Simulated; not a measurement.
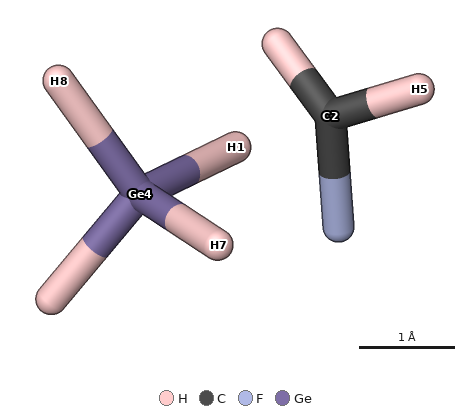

The input geometry (stick view, seen at a tilt; atoms are numbered from 1 in the order of the input). Sticks mark near contacts.

**Run report: CH$_{6}$FGe, molecular dynamics (part 1 of 2)**

CH$_{6}$FGe, multiplicity 2, computed with UKS PBE0-D4/def2-mTZVP.

It belongs to a series of runs on one base structure; here: dynamics from the highest image of the converged band. Figures and captions count atoms from 1; the log counts them from 0 in places.

Input file:
```yaml
crystal:
  periodic: [false, false, false]
  atoms:
    - { symbol: H, position_ang: [-0.069615, 0.128884, -0.018615] }
    - { symbol: C, position_ang: [-0.729873, 0.475185, -1.502876] }
    - { symbol: F, position_ang: [-0.392748, -0.57826, -2.267189] }
    - { symbol: Ge, position_ang: [0.633152, -0.365447, 1.379995] }
    - { symbol: H, position_ang: [-0.213219, 1.387775, -1.785133] }
    - { symbol: H, position_ang: [-1.792934, 0.517428, -1.284946] }
    - { symbol: H, position_ang: [2.087198, 0.137596, 1.444289] }
    - { symbol: H, position_ang: [-0.145499, 0.199478, 2.583579] }
    - { symbol: H, position_ang: [0.623539, -1.902639, 1.450895] }
magnetization:
  spin_polarized: true
  initial_magnetization: 1
basis:
  gaussian: { orbitals: def2-mTZVP }
hamiltonian:
  xc: pbe0
  dispersion: d4
md:
  timestep: 0.5
  n_steps: 136
  ensemble: nve
  temperature: 100.0
  initial_velocities: maxwell_boltzmann
  seed: 5396
```

Run as:
```bash
dft run input.yaml --threads 2 --pin off --max-ram 3072MiB --backend cpu --events-out ev --progress --plain --runs-dir out
```

What the program printed:
```
Engine: dft, x86_64-unknown-linux-gnu
Functional definition: PBE0
  parameter a = 0.25
  parameter kappa = 0.804
  parameter beta = 0.06672455060314922
  exchange = (1 - a)*pbe_x(kappa = kappa, mu = beta*pi^2/3) + a*exact_x
  correlation = pbe_c(beta = beta)
931 factors; integrals over basis functions are off by at most 6.0e-4 eV
mean field evaluation 1: about -60355.3127 eV, gradient 2.2e1 eV
mean field evaluation 2: about -60355.0672 eV, gradient 2.4e1 eV
mean field evaluation 4: about -60357.1084 eV, gradient 1.2e0 eV
mean field evaluation 8: about -60357.1491 eV, gradient 9.3e-2 eV
mean field evaluation 16: about -60357.1491 eV, gradient 4.1e-5 eV
mean field -60357.14911254 eV, -2218.0843183409 hartree, gradient 4.1e-5 eV, S^2 0.757457; 0 other end points of the search recorded, 0 dependent functions left out
the calculation of the forces begins
reference -60357.14914352 eV, -2218.0843194794 hartree; 27, 26 occupied and 65, 66 virtual orbitals, 931 factors
md step     0: t =     0.00 fs  T =   100.0 K  F+E_penalty+E_count = -60357.23978709 eV  E_kin = 0.090482 eV  conserved = -60357.14930509 eV  (27 SCF iters)
these checks for a lower state are left out or cut short: starts, cluster_reference, orbital_swaps, neighbouring_geometries, increment
931 factors; integrals over basis functions are off by at most 6.1e-4 eV
mean field -60357.14784593 eV, -2218.0842717939 hartree, gradient 2.5e-5 eV, S^2 0.757438; 0 other end points of the search recorded, 0 dependent functions left out
the calculation of the forces begins
reference -60357.14787690 eV, -2218.0842729319 hartree; 27, 26 occupied and 65, 66 virtual orbitals, 931 factors
md step     1: t =     0.50 fs  T =    98.6 K  F+E_penalty+E_count = -60357.23851412 eV  E_kin = 0.089222 eV  conserved = -60357.14929224 eV  (26 SCF iters)
[... from here on the SCF iterations and repeated set-up lines of each step are left out, up to the last step ...]
md step     2: t =     1.00 fs  T =    95.0 K  F+E_penalty+E_count = -60357.23516825 eV  E_kin = 0.085913 eV  conserved = -60357.14925507 eV  (25 SCF iters)
md step     3: t =     1.50 fs  T =    89.7 K  F+E_penalty+E_count = -60357.23033842 eV  E_kin = 0.081136 eV  conserved = -60357.14920287 eV  (25 SCF iters)
md step     4: t =     2.00 fs  T =    83.7 K  F+E_penalty+E_count = -60357.22484713 eV  E_kin = 0.075698 eV  conserved = -60357.14914919 eV  (25 SCF iters)
md step     5: t =     2.50 fs  T =    77.8 K  F+E_penalty+E_count = -60357.21953925 eV  E_kin = 0.070432 eV  conserved = -60357.14910728 eV  (25 SCF iters)
md step     6: t =     3.00 fs  T =    72.9 K  F+E_penalty+E_count = -60357.21507515 eV  E_kin = 0.065989 eV  conserved = -60357.14908578 eV  (25 SCF iters)
md step     7: t =     3.50 fs  T =    69.3 K  F+E_penalty+E_count = -60357.21179621 eV  E_kin = 0.062710 eV  conserved = -60357.14908613 eV  (25 SCF iters)
md step     8: t =     4.00 fs  T =    67.0 K  F+E_penalty+E_count = -60357.20970145 eV  E_kin = 0.060598 eV  conserved = -60357.14910296 eV  (25 SCF iters)
md step     9: t =     4.50 fs  T =    65.7 K  F+E_penalty+E_count = -60357.20852964 eV  E_kin = 0.059403 eV  conserved = -60357.14912707 eV  (26 SCF iters)
md step    10: t =     5.00 fs  T =    64.9 K  F+E_penalty+E_count = -60357.20790214 eV  E_kin = 0.058753 eV  conserved = -60357.14914921 eV  (26 SCF iters)
md step    11: t =     5.50 fs  T =    64.4 K  F+E_penalty+E_count = -60357.20746747 eV  E_kin = 0.058304 eV  conserved = -60357.14916318 eV  (27 SCF iters)
md step    12: t =     6.00 fs  T =    63.9 K  F+E_penalty+E_count = -60357.20699905 eV  E_kin = 0.057832 eV  conserved = -60357.14916727 eV  (27 SCF iters)
md step    13: t =     6.50 fs  T =    63.3 K  F+E_penalty+E_count = -60357.20642371 eV  E_kin = 0.057260 eV  conserved = -60357.14916376 eV  (28 SCF iters)
md step    14: t =     7.00 fs  T =    62.6 K  F+E_penalty+E_count = -60357.20578723 eV  E_kin = 0.056630 eV  conserved = -60357.14915722 eV  (26 SCF iters)
md step    15: t =     7.50 fs  T =    61.9 K  F+E_penalty+E_count = -60357.20518298 eV  E_kin = 0.056031 eV  conserved = -60357.14915247 eV  (26 SCF iters)
md step    16: t =     8.00 fs  T =    61.4 K  F+E_penalty+E_count = -60357.20467825 eV  E_kin = 0.055526 eV  conserved = -60357.14915238 eV  (26 SCF iters)
md step    17: t =     8.50 fs  T =    60.9 K  F+E_penalty+E_count = -60357.20426928 eV  E_kin = 0.055112 eV  conserved = -60357.14915695 eV  (26 SCF iters)
md step    18: t =     9.00 fs  T =    60.5 K  F+E_penalty+E_count = -60357.20388202 eV  E_kin = 0.054719 eV  conserved = -60357.14916327 eV  (26 SCF iters)
md step    19: t =     9.50 fs  T =    60.0 K  F+E_penalty+E_count = -60357.20341842 eV  E_kin = 0.054252 eV  conserved = -60357.14916665 eV  (26 SCF iters)
md step    20: t =    10.00 fs  T =    59.3 K  F+E_penalty+E_count = -60357.20282976 eV  E_kin = 0.053667 eV  conserved = -60357.14916259 eV  (28 SCF iters)
md step    21: t =    10.50 fs  T =    58.6 K  F+E_penalty+E_count = -60357.20218622 eV  E_kin = 0.053037 eV  conserved = -60357.14914895 eV  (26 SCF iters)
md step    22: t =    11.00 fs  T =    58.1 K  F+E_penalty+E_count = -60357.20170874 eV  E_kin = 0.052581 eV  conserved = -60357.14912759 eV  (27 SCF iters)
md step    23: t =    11.50 fs  T =    58.2 K  F+E_penalty+E_count = -60357.20173802 eV  E_kin = 0.052633 eV  conserved = -60357.14910460 eV  (28 SCF iters)
md step    24: t =    12.00 fs  T =    59.2 K  F+E_penalty+E_count = -60357.20263680 eV  E_kin = 0.053548 eV  conserved = -60357.14908898 eV  (27 SCF iters)
md step    25: t =    12.50 fs  T =    61.4 K  F+E_penalty+E_count = -60357.20464942 eV  E_kin = 0.055560 eV  conserved = -60357.14908933 eV  (27 SCF iters)
md step    26: t =    13.00 fs  T =    64.8 K  F+E_penalty+E_count = -60357.20776864 eV  E_kin = 0.058659 eV  conserved = -60357.14911013 eV  (27 SCF iters)
md step    27: t =    13.50 fs  T =    69.1 K  F+E_penalty+E_count = -60357.21166708 eV  E_kin = 0.062518 eV  conserved = -60357.14914927 eV  (27 SCF iters)
md step    28: t =    14.00 fs  T =    73.5 K  F+E_penalty+E_count = -60357.21573194 eV  E_kin = 0.066534 eV  conserved = -60357.14919790 eV  (28 SCF iters)
md step    29: t =    14.50 fs  T =    77.3 K  F+E_penalty+E_count = -60357.21920304 eV  E_kin = 0.069960 eV  conserved = -60357.14924334 eV  (27 SCF iters)
md step    30: t =    15.00 fs  T =    79.7 K  F+E_penalty+E_count = -60357.22137138 eV  E_kin = 0.072098 eV  conserved = -60357.14927322 eV  (27 SCF iters)
md step    31: t =    15.50 fs  T =    80.1 K  F+E_penalty+E_count = -60357.22177246 eV  E_kin = 0.072493 eV  conserved = -60357.14927953 eV  (27 SCF iters)
md step    32: t =    16.00 fs  T =    78.5 K  F+E_penalty+E_count = -60357.22031204 eV  E_kin = 0.071051 eV  conserved = -60357.14926087 eV  (27 SCF iters)
md step    33: t =    16.50 fs  T =    75.2 K  F+E_penalty+E_count = -60357.21728864 eV  E_kin = 0.068066 eV  conserved = -60357.14922248 eV  (27 SCF iters)
md step    34: t =    17.00 fs  T =    70.9 K  F+E_penalty+E_count = -60357.21331227 eV  E_kin = 0.064138 eV  conserved = -60357.14917422 eV  (27 SCF iters)
md step    35: t =    17.50 fs  T =    66.3 K  F+E_penalty+E_count = -60357.20914832 eV  E_kin = 0.060020 eV  conserved = -60357.14912782 eV  (26 SCF iters)
md step    36: t =    18.00 fs  T =    62.4 K  F+E_penalty+E_count = -60357.20553252 eV  E_kin = 0.056439 eV  conserved = -60357.14909371 eV  (25 SCF iters)
md step    37: t =    18.50 fs  T =    59.6 K  F+E_penalty+E_count = -60357.20300629 eV  E_kin = 0.053928 eV  conserved = -60357.14907853 eV  (25 SCF iters)
md step    38: t =    19.00 fs  T =    58.3 K  F+E_penalty+E_count = -60357.20181220 eV  E_kin = 0.052728 eV  conserved = -60357.14908370 eV  (25 SCF iters)
md step    39: t =    19.50 fs  T =    58.3 K  F+E_penalty+E_count = -60357.20187185 eV  E_kin = 0.052766 eV  conserved = -60357.14910545 eV  (26 SCF iters)
md step    40: t =    20.00 fs  T =    59.4 K  F+E_penalty+E_count = -60357.20284622 eV  E_kin = 0.053710 eV  conserved = -60357.14913601 eV  (26 SCF iters)
md step    41: t =    20.50 fs  T =    60.9 K  F+E_penalty+E_count = -60357.20425685 eV  E_kin = 0.055091 eV  conserved = -60357.14916624 eV  (26 SCF iters)
md step    42: t =    21.00 fs  T =    62.4 K  F+E_penalty+E_count = -60357.20562887 eV  E_kin = 0.056440 eV  conserved = -60357.14918847 eV  (28 SCF iters)
md step    43: t =    21.50 fs  T =    63.5 K  F+E_penalty+E_count = -60357.20661009 eV  E_kin = 0.057411 eV  conserved = -60357.14919893 eV  (27 SCF iters)
md step    44: t =    22.00 fs  T =    63.9 K  F+E_penalty+E_count = -60357.20702872 eV  E_kin = 0.057830 eV  conserved = -60357.14919887 eV  (27 SCF iters)
md step    45: t =    22.50 fs  T =    63.7 K  F+E_penalty+E_count = -60357.20687448 eV  E_kin = 0.057681 eV  conserved = -60357.14919327 eV  (28 SCF iters)
md step    46: t =    23.00 fs  T =    63.0 K  F+E_penalty+E_count = -60357.20622143 eV  E_kin = 0.057033 eV  conserved = -60357.14918819 eV  (27 SCF iters)
md step    47: t =    23.50 fs  T =    61.8 K  F+E_penalty+E_count = -60357.20513680 eV  E_kin = 0.055950 eV  conserved = -60357.14918721 eV  (27 SCF iters)
md step    48: t =    24.00 fs  T =    60.2 K  F+E_penalty+E_count = -60357.20362776 eV  E_kin = 0.054438 eV  conserved = -60357.14918940 eV  (27 SCF iters)
md step    49: t =    24.50 fs  T =    58.0 K  F+E_penalty+E_count = -60357.20165693 eV  E_kin = 0.052467 eV  conserved = -60357.14918977 eV  (26 SCF iters)
md step    50: t =    25.00 fs  T =    55.3 K  F+E_penalty+E_count = -60357.19921856 eV  E_kin = 0.050036 eV  conserved = -60357.14918221 eV  (26 SCF iters)
md step    51: t =    25.50 fs  T =    52.2 K  F+E_penalty+E_count = -60357.19643265 eV  E_kin = 0.047270 eV  conserved = -60357.14916290 eV  (26 SCF iters)
md step    52: t =    26.00 fs  T =    49.1 K  F+E_penalty+E_count = -60357.19360267 eV  E_kin = 0.044470 eV  conserved = -60357.14913287 eV  (27 SCF iters)
md step    53: t =    26.50 fs  T =    46.5 K  F+E_penalty+E_count = -60357.19119877 eV  E_kin = 0.042100 eV  conserved = -60357.14909829 eV  (27 SCF iters)
md step    54: t =    27.00 fs  T =    45.0 K  F+E_penalty+E_count = -60357.18976152 eV  E_kin = 0.040693 eV  conserved = -60357.14906851 eV  (27 SCF iters)
md step    55: t =    27.50 fs  T =    45.0 K  F+E_penalty+E_count = -60357.18975589 eV  E_kin = 0.040703 eV  conserved = -60357.14905290 eV  (25 SCF iters)
md step    56: t =    28.00 fs  T =    46.8 K  F+E_penalty+E_count = -60357.19142459 eV  E_kin = 0.042367 eV  conserved = -60357.14905765 eV  (26 SCF iters)
md step    57: t =    28.50 fs  T =    50.4 K  F+E_penalty+E_count = -60357.19469102 eV  E_kin = 0.045607 eV  conserved = -60357.14908365 eV  (26 SCF iters)
md step    58: t =    29.00 fs  T =    55.3 K  F+E_penalty+E_count = -60357.19914519 eV  E_kin = 0.050019 eV  conserved = -60357.14912604 eV  (26 SCF iters)
md step    59: t =    29.50 fs  T =    60.7 K  F+E_penalty+E_count = -60357.20412044 eV  E_kin = 0.054945 eV  conserved = -60357.14917541 eV  (26 SCF iters)
md step    60: t =    30.00 fs  T =    65.9 K  F+E_penalty+E_count = -60357.20884211 eV  E_kin = 0.059622 eV  conserved = -60357.14922021 eV  (26 SCF iters)
md step    61: t =    30.50 fs  T =    70.0 K  F+E_penalty+E_count = -60357.21260982 eV  E_kin = 0.063360 eV  conserved = -60357.14924972 eV  (26 SCF iters)
md step    62: t =    31.00 fs  T =    72.6 K  F+E_penalty+E_count = -60357.21496644 eV  E_kin = 0.065710 eV  conserved = -60357.14925686 eV  (26 SCF iters)
md step    63: t =    31.50 fs  T =    73.6 K  F+E_penalty+E_count = -60357.21580794 eV  E_kin = 0.066568 eV  conserved = -60357.14924043 eV  (26 SCF iters)
md step    64: t =    32.00 fs  T =    73.2 K  F+E_penalty+E_count = -60357.21540142 eV  E_kin = 0.066196 eV  conserved = -60357.14920552 eV  (28 SCF iters)
md step    65: t =    32.50 fs  T =    72.0 K  F+E_penalty+E_count = -60357.21430224 eV  E_kin = 0.065140 eV  conserved = -60357.14916261 eV  (26 SCF iters)
md step    66: t =    33.00 fs  T =    70.8 K  F+E_penalty+E_count = -60357.21318985 eV  E_kin = 0.064066 eV  conserved = -60357.14912413 eV  (26 SCF iters)
md step    67: t =    33.50 fs  T =    70.3 K  F+E_penalty+E_count = -60357.21267259 eV  E_kin = 0.063572 eV  conserved = -60357.14910063 eV  (26 SCF iters)
md step    68: t =    34.00 fs  T =    70.8 K  F+E_penalty+E_count = -60357.21312381 eV  E_kin = 0.064027 eV  conserved = -60357.14909720 eV  (26 SCF iters)
md step    69: t =    34.50 fs  T =    72.4 K  F+E_penalty+E_count = -60357.21460274 eV  E_kin = 0.065491 eV  conserved = -60357.14911222 eV  (27 SCF iters)
md step    70: t =    35.00 fs  T =    74.9 K  F+E_penalty+E_count = -60357.21687971 eV  E_kin = 0.067741 eV  conserved = -60357.14913872 eV  (28 SCF iters)
md step    71: t =    35.50 fs  T =    77.8 K  F+E_penalty+E_count = -60357.21954464 eV  E_kin = 0.070377 eV  conserved = -60357.14916756 eV  (28 SCF iters)
md step    72: t =    36.00 fs  T =    80.6 K  F+E_penalty+E_count = -60357.22214920 eV  E_kin = 0.072958 eV  conserved = -60357.14919098 eV  (28 SCF iters)
md step    73: t =    36.50 fs  T =    83.0 K  F+E_penalty+E_count = -60357.22432796 eV  E_kin = 0.075123 eV  conserved = -60357.14920497 eV  (27 SCF iters)
md step    74: t =    37.00 fs  T =    84.7 K  F+E_penalty+E_count = -60357.22586234 eV  E_kin = 0.076653 eV  conserved = -60357.14920960 eV  (27 SCF iters)
md step    75: t =    37.50 fs  T =    85.6 K  F+E_penalty+E_count = -60357.22668049 eV  E_kin = 0.077473 eV  conserved = -60357.14920788 eV  (27 SCF iters)
md step    76: t =    38.00 fs  T =    85.8 K  F+E_penalty+E_count = -60357.22681173 eV  E_kin = 0.077608 eV  conserved = -60357.14920340 eV  (27 SCF iters)
md step    77: t =    38.50 fs  T =    85.2 K  F+E_penalty+E_count = -60357.22632880 eV  E_kin = 0.077130 eV  conserved = -60357.14919884 eV  (27 SCF iters)
md step    78: t =    39.00 fs  T =    84.1 K  F+E_penalty+E_count = -60357.22530650 eV  E_kin = 0.076112 eV  conserved = -60357.14919465 eV  (26 SCF iters)
md step    79: t =    39.50 fs  T =    82.5 K  F+E_penalty+E_count = -60357.22381450 eV  E_kin = 0.074625 eV  conserved = -60357.14918919 eV  (26 SCF iters)
md step    80: t =    40.00 fs  T =    80.4 K  F+E_penalty+E_count = -60357.22194236 eV  E_kin = 0.072763 eV  conserved = -60357.14917983 eV  (26 SCF iters)
md step    81: t =    40.50 fs  T =    78.1 K  F+E_penalty+E_count = -60357.21984162 eV  E_kin = 0.070677 eV  conserved = -60357.14916427 eV  (26 SCF iters)
md step    82: t =    41.00 fs  T =    75.8 K  F+E_penalty+E_count = -60357.21776193 eV  E_kin = 0.068620 eV  conserved = -60357.14914190 eV  (26 SCF iters)
md step    83: t =    41.50 fs  T =    74.0 K  F+E_penalty+E_count = -60357.21605952 eV  E_kin = 0.066945 eV  conserved = -60357.14911493 eV  (26 SCF iters)
md step    84: t =    42.00 fs  T =    73.0 K  F+E_penalty+E_count = -60357.21516148 eV  E_kin = 0.066073 eV  conserved = -60357.14908856 eV  (26 SCF iters)
md step    85: t =    42.50 fs  T =    73.4 K  F+E_penalty+E_count = -60357.21548296 eV  E_kin = 0.066413 eV  conserved = -60357.14907009 eV  (25 SCF iters)
md step    86: t =    43.00 fs  T =    75.4 K  F+E_penalty+E_count = -60357.21731095 eV  E_kin = 0.068244 eV  conserved = -60357.14906708 eV  (28 SCF iters)
md step    87: t =    43.50 fs  T =    79.1 K  F+E_penalty+E_count = -60357.22068666 eV  E_kin = 0.071602 eV  conserved = -60357.14908438 eV  (25 SCF iters)
md step    88: t =    44.00 fs  T =    84.2 K  F+E_penalty+E_count = -60357.22533110 eV  E_kin = 0.076210 eV  conserved = -60357.14912156 eV  (25 SCF iters)
md step    89: t =    44.50 fs  T =    90.1 K  F+E_penalty+E_count = -60357.23065419 eV  E_kin = 0.081482 eV  conserved = -60357.14917180 eV  (25 SCF iters)
md step    90: t =    45.00 fs  T =    95.8 K  F+E_penalty+E_count = -60357.23586300 eV  E_kin = 0.086640 eV  conserved = -60357.14922330 eV  (25 SCF iters)
md step    91: t =    45.50 fs  T =   100.4 K  F+E_penalty+E_count = -60357.24014732 eV  E_kin = 0.090885 eV  conserved = -60357.14926271 eV  (25 SCF iters)
md step    92: t =    46.00 fs  T =   103.5 K  F+E_penalty+E_count = -60357.24288773 eV  E_kin = 0.093608 eV  conserved = -60357.14927965 eV  (26 SCF iters)
md step    93: t =    46.50 fs  T =   104.5 K  F+E_penalty+E_count = -60357.24381851 eV  E_kin = 0.094549 eV  conserved = -60357.14926992 eV  (26 SCF iters)
md step    94: t =    47.00 fs  T =   103.7 K  F+E_penalty+E_count = -60357.24309325 eV  E_kin = 0.093857 eV  conserved = -60357.14923669 eV  (26 SCF iters)
md step    95: t =    47.50 fs  T =   101.7 K  F+E_penalty+E_count = -60357.24123535 eV  E_kin = 0.092046 eV  conserved = -60357.14918914 eV  (26 SCF iters)
md step    96: t =    48.00 fs  T =    99.3 K  F+E_penalty+E_count = -60357.23899462 eV  E_kin = 0.089855 eV  conserved = -60357.14913921 eV  (26 SCF iters)
md step    97: t =    48.50 fs  T =    97.3 K  F+E_penalty+E_count = -60357.23715911 eV  E_kin = 0.088061 eV  conserved = -60357.14909811 eV  (26 SCF iters)
md step    98: t =    49.00 fs  T =    96.5 K  F+E_penalty+E_count = -60357.23637874 eV  E_kin = 0.087305 eV  conserved = -60357.14907337 eV  (26 SCF iters)
md step    99: t =    49.50 fs  T =    97.2 K  F+E_penalty+E_count = -60357.23704632 eV  E_kin = 0.087979 eV  conserved = -60357.14906749 eV  (26 SCF iters)
md step   100: t =    50.00 fs  T =    99.7 K  F+E_penalty+E_count = -60357.23925757 eV  E_kin = 0.090179 eV  conserved = -60357.14907810 eV  (26 SCF iters)
md step   101: t =    50.50 fs  T =   103.6 K  F+E_penalty+E_count = -60357.24284714 eV  E_kin = 0.093747 eV  conserved = -60357.14909964 eV  (26 SCF iters)
md step   102: t =    51.00 fs  T =   108.7 K  F+E_penalty+E_count = -60357.24747700 eV  E_kin = 0.098352 eV  conserved = -60357.14912525 eV  (26 SCF iters)
md step   103: t =    51.50 fs  T =   114.5 K  F+E_penalty+E_count = -60357.25274447 eV  E_kin = 0.103596 eV  conserved = -60357.14914884 eV  (26 SCF iters)
md step   104: t =    52.00 fs  T =   120.6 K  F+E_penalty+E_count = -60357.25827563 eV  E_kin = 0.109108 eV  conserved = -60357.14916723 eV  (26 SCF iters)
md step   105: t =    52.50 fs  T =   126.6 K  F+E_penalty+E_count = -60357.26377564 eV  E_kin = 0.114595 eV  conserved = -60357.14918059 eV  (26 SCF iters)
md step   106: t =    53.00 fs  T =   132.4 K  F+E_penalty+E_count = -60357.26902588 eV  E_kin = 0.119834 eV  conserved = -60357.14919189 eV  (26 SCF iters)
md step   107: t =    53.50 fs  T =   137.7 K  F+E_penalty+E_count = -60357.27383804 eV  E_kin = 0.124633 eV  conserved = -60357.14920482 eV  (26 SCF iters)
```

Time and hardware: the PBE0-D4/def2-mTZVP dynamics run behind this (9 atoms in its input) took 7.7 min of wall time on 2 threads of Intel Xeon Platinum 8259CL (Skylake/Cascade Lake), with a peak memory of 0.27 GiB. The host was shared with other jobs. The program was a development build.
